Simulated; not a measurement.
# Mg$_{2}$C$_{3}$: single-point calculation

- system: Mg$_{2}$C$_{3}$ (R-3c, 10 atoms in the cell)
- method: DFT, PBEsol, plane waves, PAW, no spin polarisation

The structure was made by swapping elements on the sites of another compound; it need not be a known phase. Figures and captions count atoms from 1; the log counts them from 0 in places.

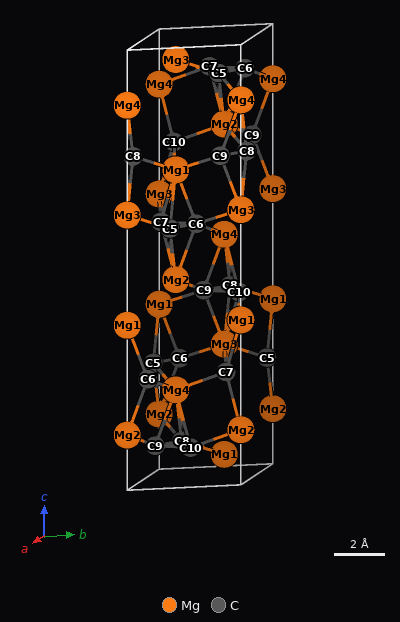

**Figure 1.** The structure (ball-and-stick view of the cell 3 times as large as that of the calculation, set on its symmetry axes, seen slightly off an axis; atoms are numbered from 1 in the order of the input).

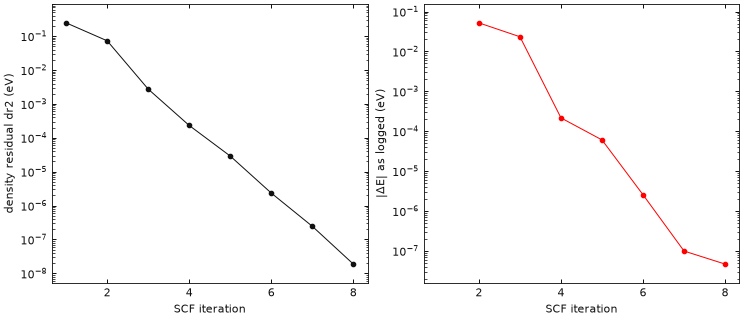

**Figure 2.** Convergence of the self-consistent field: density residual dr2 and size of the energy change against the SCF iteration. The residual falls at every step.

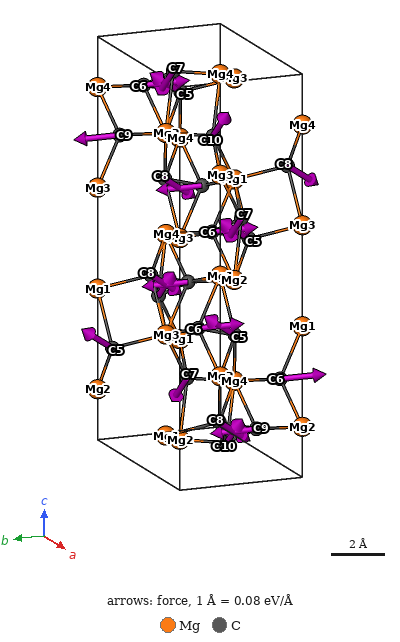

**Figure 3.** Forces on the atoms as pink arrows (ball-and-stick view of the cell 3 times as large as that of the calculation, set on its symmetry axes, seen at an oblique angle; atoms are numbered from 1 in the order of the input); the smallest are left out. The largest act on all 6 C atoms (0.15 eV/Å). The geometry is not a stationary point of this energy.

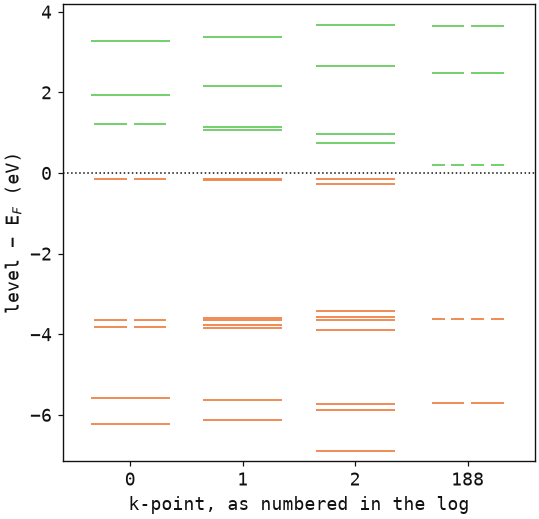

**Figure 4.** Kohn–Sham levels near the Fermi level (dotted) at the few k-points that the log prints; levels within 0.02 eV of each other stand side by side. The system is metallic on the full mesh.

These pictures come from the run below.

**Input file**
```yaml
crystal:
  lattice:
    - [2.3875145282, 1.3784321555, 6.0809538533]
    - [-2.3875145282, 1.3784321555, 6.0809538533]
    - [0.0, -2.756864311, 6.0809538533]
  atoms:
    - { symbol: Mg, position: [0.3747376898, 0.3747376898, 0.3747376898] }
    - { symbol: Mg, position: [0.1252623102, 0.1252623102, 0.1252623102] }
    - { symbol: Mg, position: [0.6252623102, 0.6252623102, 0.6252623102] }
    - { symbol: Mg, position: [0.8747376898, 0.8747376898, 0.8747376898] }
    - { symbol: C, position: [0.4307597503, 0.0692402497, 0.25] }
    - { symbol: C, position: [0.25, 0.4307597503, 0.0692402497] }
    - { symbol: C, position: [0.0692402497, 0.25, 0.4307597503] }
    - { symbol: C, position: [0.5692402497, 0.9307597503, 0.75] }
    - { symbol: C, position: [0.75, 0.5692402497, 0.9307597503] }
    - { symbol: C, position: [0.9307597503, 0.75, 0.5692402497] }
kpoints:
  mp_grid: { grid: [12, 12, 12] }
hamiltonian:
  xc: pbesol
scf:
  occupations: { method: gaussian, width: 0.1 }
  eigensolver: { kind: davidson }
output:
  forces: true
  eigenvalues: true
  stress: true
```

Launch command:
```bash
dft run input.yaml --threads 1 --pin off --max-ram 2560MiB --backend cpu --events-out ev --progress --plain --runs-dir out
```

**Log**
```
Engine: dft, x86_64-unknown-linux-gnu
Pseudopotentials: kind: paw
Pseudopotential: Mg, paw, valence charge 10, recommended cutoff 420 eV (normal), Mg.paw
Pseudopotential: C, paw, valence charge 4, recommended cutoff 420 eV (normal), C.paw
Functional definition: PBEsol
  exchange = pbesol_x
  correlation = pbesol_c
Crystal: 10 atoms, lattice volume = 120.075 Å³
Basis set: ecut = 420 eV, 2331 PW (Γ), exchange–correlation on 90×90×90 points (8 copies of the dense FFT grid, shifted against one another)
Bands: 42, of which v1, the nominal top of the filled ones, is band 32 counted from 1 (31 counted from 0)
Symmetry: 12 space group operations
Space group: R-3c (ITA 167), of the structure as read, at distance tolerance 4.9e-5 Å
k-points: 189 of 1728
Non-local potential: Mg, projectors of the file, l = 0: 3, l = 1: 2, l = 2: 1
Non-local potential: C, projectors of the file, l = 0: 2, l = 1: 2, l = 2: 1
PAW form: soft (Blöchl's): semilocal exchange-correlation on the pseudo side does not see the compensation charge
PAW frozen core: Mg, regenerated for the run's functional, and the local potential with it (the file was generated under x = pbe(κ = 0.804, μ = 0.2195149727645171), c = pbe(β = 0.06672455060314922))
PAW frozen core: C, regenerated for the run's functional, and the local potential with it (the file was generated under x = pbe(κ = 0.804, μ = 0.2195149727645171), c = pbe(β = 0.06672455060314922))
PAW one-centre angular grid: Mg, 110 points (default); XC on 64 Gauss nodes
PAW one-centre angular grid: C, 110 points (default); XC on 64 Gauss nodes
Initial density: superposition of atomic densities (neutral atoms: chi_scale 0, normalization atom), corrected by the library's trained network
Initial wavefunctions: pseudopotential atomic-orbital guess
Functional: x = pbesol(κ = 0.804, μ = 0.12345679012345678), c = pbesol(β = 0.046)
SCF iter   1: F=—  HF=-9121.422744 eV  |F-HF|=—  |Δ(HF+E_count)|=         —  Δρ=9.53e-3  dr2=2.46e-1  ethr=1.77e-3  ⟨swp⟩=12.9  Hψ=37876  notcnv=10  reapply=12
preconditioner: auto → LDOS  [metal: Δε(μ)=0.001 eV  Ē_g=11.060 eV  σ=0.100 eV  W_gap=0.01  n_scr=28 (ndim 8)  ℏωp=19.2 eV  f_vac=0.017  D(μ)=2.37/eV (n_scr^D=14)  β→1.0]
SCF iter   2: F=—  HF=-9121.370504 eV  |F-HF|=—  |Δ(HF+E_count)|=   5.22e-2  Δρ=6.40e-3  dr2=7.27e-2  ethr=3.84e-4  ⟨swp⟩=4.8  Hψ=21823  notcnv=0  defer=50
preconditioner: auto → Kerker (q_TF=auto, 2.457 Å⁻¹)  [metal: Δε(μ)=0.005 eV  Ē_g=11.201 eV  σ=0.100 eV  W_gap=0.03  n_scr=28 (ndim 8)  ℏωp=19.2 eV  f_vac=0.008  D(μ)=2.40/eV (n_scr^D=14)  β→0.5]
iter 3 solved again at ethr=4.21e-6 eV; its pass at ethr=1.14e-4 eV (dr2=2.70e-3 eV) is discarded
SCF iter   3: F=—  HF=-9121.347087 eV  |F-HF|=—  |Δ(HF+E_count)|=   2.34e-2  Δρ=1.56e-3  dr2=2.73e-3  ethr=4.21e-6  ⟨swp⟩=2.5  Hψ=32899  notcnv=0  defer=3
SCF iter   4: F=—  HF=-9121.346870 eV  |F-HF|=—  |Δ(HF+E_count)|=   2.16e-4  Δρ=3.17e-4  dr2=2.31e-4  ethr=4.21e-6  ⟨swp⟩=2.8  Hψ=14341  notcnv=0  defer=3
SCF iter   5: F=—  HF=-9121.346931 eV  |F-HF|=—  |Δ(HF+E_count)|=   6.05e-5  Δρ=1.31e-4  dr2=2.89e-5  ethr=3.61e-7  ⟨swp⟩=3.0  Hψ=16451  notcnv=0  defer=3
SCF iter   6: F=—  HF=-9121.346933 eV  |F-HF|=—  |Δ(HF+E_count)|=   2.55e-6  Δρ=4.49e-5  dr2=2.34e-6  ethr=4.51e-8  ⟨swp⟩=3.1  Hψ=15894  notcnv=0  defer=2
SCF iter   7: F=—  HF=-9121.346933 eV  |F-HF|=—  |Δ(HF+E_count)|=   9.88e-8  Δρ=1.62e-5  dr2=2.45e-7  ethr=3.65e-9  ⟨swp⟩=4.0  Hψ=20156  notcnv=0  defer=2
SCF iter   8: F=-9121.346933 eV  HF=-9121.346933 eV  |F-HF|=4.21e-9  |Δ(HF+E_count)|=   4.65e-8  Δρ=3.55e-6  dr2=1.88e-8  ethr=3.82e-10  ⟨swp⟩=3.0  Hψ=14539  notcnv=0  defer=1
SCF 1 converged in 8 iterations: F = -9121.346933 eV  dr2 = 1.88e-8
  Residual-converged pass: ⟨swp⟩=3.0  Hψ=19937  notcnv=0  max |occ|·‖R‖ = 6.4e-6 eV (tolerance 6.7e-6 eV)  dr2=2.00e-8  dr2_onsite=1.16e-9  max |Δocc| = 3.2e-8
  greatest PAW one-centre occupation: 1.000 electrons in one spin orbital (limit 2), on the Mg atom at site 2 (counted from 0), in its partial waves of l = 0
SCF converged after 8 iterations
Free energy (F): -9121.346933 eV
Harris-Foulkes:  -9121.346933 eV  (|F-HF|=4.21e-9)
Internal energy: -9121.334991 eV  (E = F + TS)
E sigma→0 (E₀):  -9121.340962 eV
Entropy (-TS):   -0.011942 eV (-1.194 meV/atom)
Fermi energy:    7.841259 eV
--- Per-component energies (eV) ---
  E_band       = -1345.737939
  E_kinetic    = 835.442750
  E_local      = -6991.092032  (includes V_loc(G=0)·N_el)
  E_nonlocal   = 545.001055
  E_hartree    = 2455.505041
  E_xc         = -400.790837
  E_vxc        = -504.625907  (∫ρ·V_xc dr)
  E_paw        = -1692.805399  (= ΣΔE_a)
  E_vpaw       = -141.476425  (= ΣTr[D̂ρ^β])
  E_aug_tail   = 0.000009  (compensation charges beyond the density's cutoff)
  E_ewald      = -3872.957632
  E_core_change = 0.362052  (= ΣΔE_core)
  E_smearing   = -0.011942  (= −TS)
  E_closure    = -0.000000  (closes the sum)
  Σ components = -9121.346933   (vs F -9121.346933, Δ=0.00e0)
--- Forces (eV/Å), atoms counted from 1 ---
  atom   1  Mg     0.00000000    -0.00000000     0.00315778
  atom   2  Mg     0.00000000     0.00000000    -0.00315778
  atom   3  Mg    -0.00000000     0.00000000    -0.00315778
  atom   4  Mg    -0.00000000    -0.00000000     0.00315778
  atom   5  C     -0.14558739     0.00000000     0.00000000
  atom   6  C      0.07279370    -0.12608238     0.00000000
  atom   7  C      0.07279370     0.12608238    -0.00000000
  atom   8  C      0.14558739     0.00000000     0.00000000
  atom   9  C     -0.07279370     0.12608238    -0.00000000
  atom  10  C     -0.07279370    -0.12608238     0.00000000
  max |Σ_I F_I| component: 3.79e-17 eV/Å
--- Stress (GPa, compression-positive) ---
       -2.351050       0.000000       0.000000
        0.000000      -2.351050       0.000000
        0.000000       0.000000      -2.082560
  P = ⅓ Tr σ = -2.2616 GPa (-22.616 kbar)
--- Band table (eV; the first three rows and the last of 189) ---
  k-point 0: bands = ["-67.6239", "-67.6220", "-67.6218", "-67.6201", "-34.6115", "-34.6089", "-34.6074", "-34.6012", "-34.5619", "-34.5619", "-34.5524", "-34.5524", "-34.5513", "-34.5513", "-34.5407", "-34.5407", "-10.6018", "-10.2886", "-0.9585", "-0.9585", "-0.5240", "-0.5240", "-0.1485", "0.2089", "1.6006", "2.2647", "4.0091", "4.0091", "4.1842", "4.1842", "7.6977", "7.6977", "9.0616", "9.0616", "9.7856", "11.1109", "12.0866", "12.5831", "13.4038", "13.8675", "15.0211", "15.0211"]
  k-point 1: bands = ["-67.6238", "-67.6220", "-67.6218", "-67.6201", "-34.6114", "-34.6090", "-34.6075", "-34.6013", "-34.5619", "-34.5612", "-34.5546", "-34.5539", "-34.5498", "-34.5489", "-34.5414", "-34.5407", "-10.5921", "-10.2893", "-1.0426", "-0.9695", "-0.7649", "-0.5532", "-0.1155", "0.4856", "1.7078", "2.2193", "3.9857", "4.0718", "4.1898", "4.2479", "7.6588", "7.6971", "8.9031", "8.9915", "9.9998", "11.2186", "12.0856", "12.6717", "13.2289", "13.5834", "15.0735", "15.1292"]
  k-point 2: bands = ["-67.6236", "-67.6220", "-67.6218", "-67.6203", "-34.6110", "-34.6092", "-34.6077", "-34.6019", "-34.5619", "-34.5594", "-34.5566", "-34.5557", "-34.5480", "-34.5463", "-34.5433", "-34.5408", "-10.5643", "-10.2923", "-1.2468", "-1.1381", "-0.9972", "-0.6317", "-0.0179", "0.9437", "1.9653", "2.1085", "3.9473", "4.1973", "4.2554", "4.4218", "7.5553", "7.6963", "8.5838", "8.8045", "10.4861", "11.5069", "12.0702", "12.5757", "13.1085", "13.1670", "14.8004", "14.9077"]
  k-point 188: bands = ["-67.6233", "-67.6233", "-67.6206", "-67.6206", "-34.6106", "-34.6106", "-34.6039", "-34.6039", "-34.5591", "-34.5591", "-34.5591", "-34.5591", "-34.5441", "-34.5441", "-34.5441", "-34.5441", "-10.4480", "-10.4480", "-0.7634", "-0.7634", "-0.7634", "-0.7634", "-0.0797", "-0.0797", "2.1304", "2.1304", "4.2253", "4.2253", "4.2253", "4.2253", "8.0274", "8.0274", "8.0274", "8.0274", "10.3230", "10.3230", "11.4739", "11.4739", "14.4526", "14.4526", "15.3450", "15.3450"]
```

**Results in brief**

```json
{"quantity": "outcome", "value": "converged"}
{"quantity": "space group (tolerance 0.01 Å)", "value": "R-3c (167)"}
{"quantity": "electrons treated", "value": "64"}
{"quantity": "free energy", "value": "−9121.3469 eV"}
{"quantity": "Fermi energy", "value": "7.841 eV"}
{"quantity": "gap on the k-point mesh", "value": "none (metallic)"}
{"quantity": "pressure", "value": "−2.26 GPa"}
{"quantity": "largest force (length of the vector)", "value": "0.146 eV/Å"}
{"quantity": "hardware", "value": "1 thread of Intel Xeon @ 2.90GHz (Ice Lake), 192 GiB of memory available, shared host"}
{"quantity": "wall time", "value": "68 s"}
{"quantity": "peak memory", "value": "0.8 GiB"}
```

Settings chosen away from the usual ones: scf.eigensolver.kind set to davidson; hamiltonian.xc set to pbesol (from pbe); basis.ecutwfc removed.
